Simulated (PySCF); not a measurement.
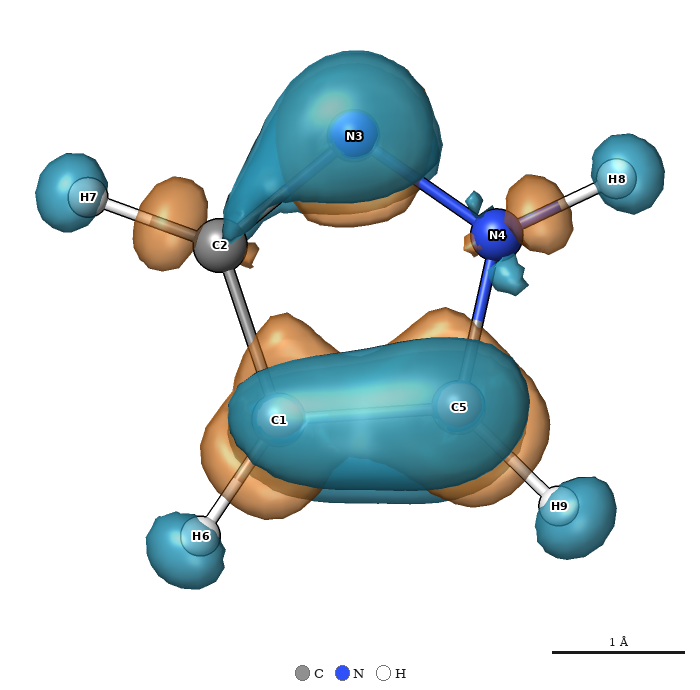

*C₃H₄N₂, SMILES `c1cn[nH]c1`. Fukui function f⁻ = ρ(N) − ρ(N−1) at fixed geometry, surfaces at ±0.04 e/Å³ (light blue positive, orange negative).*

PySCF calculation, B3LYP/def2-SVPD, gas phase; geometry: GFN2-xTB. No frequency check shows the geometry to be a minimum.

Input script:

```python
import numpy as np
from pyscf import gto, scf, dft
from pyscf.scf import atom_ks, atom_hf
from scipy.linalg import block_diag

def solve(mol, dm0=None, hcore=None):
    mf = (dft.UKS if mol.spin else dft.RKS)(mol, xc='b3lyp')
    mf.grids.level = 3
    mf = mf.density_fit(auxbasis='def2-universal-jkfit')
    mf.conv_tol, mf.max_cycle = 1e-8, 80
    if hcore is not None:
        mf.get_hcore = lambda *args: hcore
    mf.kernel(dm0)
    if not mf.converged:
        mf = mf.newton().run(mf.mo_coeff, mf.mo_occ, max_cycle=30)
    assert mf.converged, 'SCF not converged'
    return mf

mol = gto.M(atom='''
C      0.72207     0.94657     0.00000
C      1.08394    -0.40937     0.00000
N      0.01842    -1.18395     0.00000
N     -1.02381    -0.35949     0.00000
C     -0.65170     0.93694     0.00000
H      1.37184     1.79692     0.00000
H      2.06599    -0.83797     0.00000
H     -1.95915    -0.73409     0.00000
H     -1.36685     1.73438     0.00000
''', basis='def2-svpd', charge=0, spin=0, verbose=4)
mf = solve(mol)
out = dict(e0=mf.e_tot, dm0=mf.make_rdm1(), c=mf.mo_coeff, occ=mf.mo_occ, eps=mf.mo_energy)
for name, dq, spin in [('cation', 1, 1), ('anion', -1, 1)]:
    ion = mol.copy().set(charge=mol.charge + dq, spin=spin).build()
    mi = solve(ion)
    if spin and dq > 0 and mol.nao < 130:
        c, _, stable, _ = mi.stability(return_status=True)
        if not stable:
            mi = solve(ion, mi.make_rdm1(c, mi.mo_occ))
    print(name, 'vertical energy change / eV', (mi.e_tot - mf.e_tot) * 27.211386)
    out.update({'e_' + name: mi.e_tot, 'dm_' + name: mi.make_rdm1(), 's2_' + name: mi.spin_square()[0], 'eps_' + name: mi.mo_energy, 'occ_' + name: mi.mo_occ})
# spherically averaged free atoms, for the promolecule
atm = atom_ks.get_atm_nrks(mol, xc='b3lyp')
pro = block_diag(*[(atm[a[0]][2] * atm[a[0]][3]) @ atm[a[0]][2].T for a in mol._atom])
np.savez('result.npz', pro=pro, **out)
```

Launched as:

```sh
OMP_NUM_THREADS=1 python input.py
```

The run took 79 s on 1 thread of Arm Neoverse V1, with other jobs on the host, peak memory 0.59 GiB.

Partitions, critical points and surface values were worked out afterwards from this run's density.

Which atoms respond most to the removal of an electron?

Answer. f⁻ (Hirshfeld-condensed) is largest on N3 (0.21), C5 (0.20) and C1 (0.17); the vertical ionisation energy is 9.53 eV (the stability of the cation's solution wasn't checked). Condensed values hint at sites of electrophilic attack but needn't mark the atom that reacts. Shares this close don't rank the sites. Orbital relaxation makes it negative in places (0.18 e in all).

```json
{"atom": "C1", "f⁻": "+0.17", "charge": "−0.09"}
{"atom": "C2", "f⁻": "+0.09", "charge": "−0.02"}
{"atom": "N3", "f⁻": "+0.21", "charge": "−0.16"}
{"atom": "N4", "f⁻": "+0.06", "charge": "0.00"}
{"atom": "C5", "f⁻": "+0.20", "charge": "−0.02"}
{"atom": "H6", "f⁻": "+0.07", "charge": "+0.05"}
{"atom": "H7", "f⁻": "+0.06", "charge": "+0.05"}
{"atom": "H8", "f⁻": "+0.06", "charge": "+0.15"}
{"atom": "H9", "f⁻": "+0.08", "charge": "+0.05"}
```
